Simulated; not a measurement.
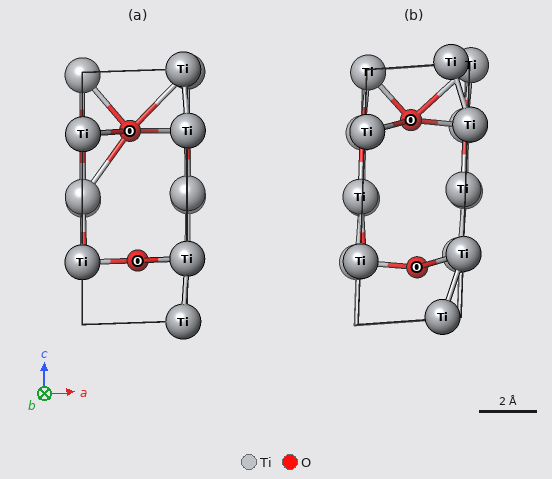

The structure of a crystal of Ti3O2 (a generated structure, set up in P1) (coarse preliminary run) before (left) and after (right) a relaxation, at one scale.

Style: ball-and-stick. Shown: the cell of the calculation, along the b axis.

Method: DFT PBE, scalar-relativistic, plane waves, PAW.

Input
```yaml
crystal:
  lattice:
    - [-0.0624703801, 0.0448689029, -3.707963583]
    - [-0.0511164745, -4.3673606357, 0.0537804756]
    - [-8.9124024037, -0.102232949, -0.14975569]
  atoms:
    - { symbol: Ti, position: [0.0056029188, 0.4766699427, 0.5064605413] }
    - { symbol: Ti, position: [0.0036123441, 0.4784056011, 0.9887734321] }
    - { symbol: Ti, position: [0.0078504122, 0.9967425083, 0.7549917645] }
    - { symbol: Ti, position: [0.0023035422, 0.0051751223, 0.2471610739] }
    - { symbol: Ti, position: [0.009967355, 0.9831766511, 0.4945107837] }
    - { symbol: Ti, position: [-0.0355854896, 1.024925153, 0.9984980013] }
    - { symbol: O, position: [0.4562707194, 0.5289985439, 0.7618287266] }
    - { symbol: O, position: [0.5297225071, 0.5200217227, 0.2465889417] }
    - { symbol: O, position: [-0.0022606191, 0.5039695209, 0.7453359369] }
    - { symbol: O, position: [0.0225163098, 0.481915234, 0.2558507979] }
basis:
  ecutwfc: 420
kpoints:
  mp_grid: { grid: [6, 6, 4] }
hamiltonian:
  xc: pbe
scf:
  occupations: { method: gaussian, width: 0.2 }
  lower_state_search: "off"
output:
  forces: true
  stress: true
  eigenvalues: true
relax:
  adjacent_minimum: "off"
  f_tol: 0.025
  max_steps: 60
  cell: { stress_tol: 0.25 }
```

Launched with:
```bash
dft run input.yaml --threads 1 --pin off --max-ram 2560MiB --backend cpu --events-out ev --progress --plain --runs-dir out
```

### Describe what moved and what it gained.

The run was cut off at its time limit before the relaxation converged, so the last structure is only a point on the way. The atom that moves furthest relative to the cell is Ti6 (0.56 Å roughly along [−3 −1 0]). Largest moves by element: Ti 0.56 Å, O 0.46 Å. Cell: a 3.709 → 3.652 Å (−1.5 %), b 4.368 → 4.426 Å (+1.3 %), c 8.914 → 9.017 Å (+1.2 %), α 88.7° → 89.6°, β 88.1° → 84.1°, γ 91.4° → 94.9°. Volume +0.1 %. Near-neighbour distances that change, for instance: Ti6–O8 3.423 → 2.532 Å, Ti1–O7 2.879 → 3.295 Å, Ti4–O8 2.717 → 2.370 Å, Ti3–O7 2.854 → 2.532 Å. Bond angles that change, for instance: Ti6–Ti2–Ti6 171.2° → 141.5°, Ti3–Ti6–Ti4 170.3° → 144.7°, Ti6–Ti4–O8 87.1° → 64.9°. The space group stays P1 (No. 1). The energy falls by 3.253 eV per cell of the calculation in 3 geometry steps. Largest force component: 1.4 eV/Å at the start, 2.4 eV/Å at the end. Pressure: 4.30 GPa at the start and −0.53 GPa at the end. The run took 9.2 min on 1 thread of Intel(R) Xeon(R) Processor @ 2.50GHz (Skylake/Cascade Lake), with other jobs on the host, peak memory 0.71 GiB.
